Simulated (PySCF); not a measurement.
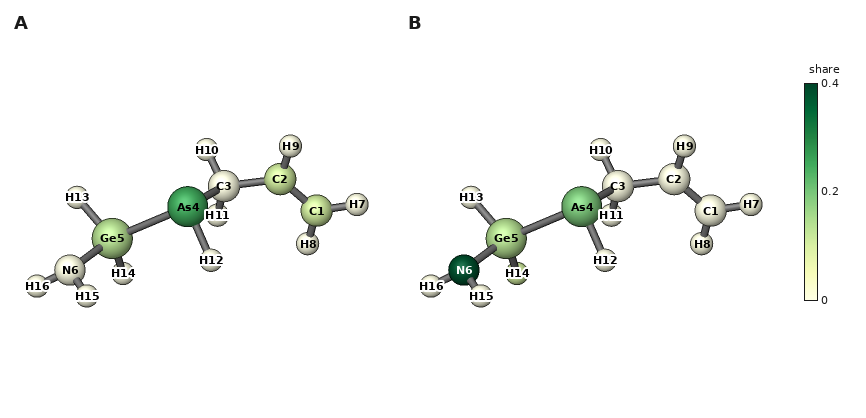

Each panel colours the atoms by their Löwdin share in one orbital (up to four of the largest shares; other atoms are shown as zero). The geometry was computed by an optimisation with GFN2-xTB. No frequency run is at hand to confirm it as a minimum. Level of theory: B3LYP/def2-SVPD (PySCF 2.14.0).

The panels show the HOMO, LUMO, in some order. Which is which?

Answer. A: LUMO, −0.61 eV; As4 0.25, Ge5 0.14, C1 0.11, C2 0.11
B: HOMO, −6.84 eV; N6 0.38, As4 0.20, Ge5 0.14, H14 0.11

The geometry is semi-empirical. Around As, Ge such bond lengths and angles can be off by a tenth of an ångström or more and by several degrees, and values that hang on the shape move with them.

The TDDFT B3LYP/def2-SVPD run behind this (16 atoms in its input) took 69 s (wall time) on one thread of Arm Neoverse V1, with a peak memory of 0.95 GiB. The host was shared, so the time is rough.
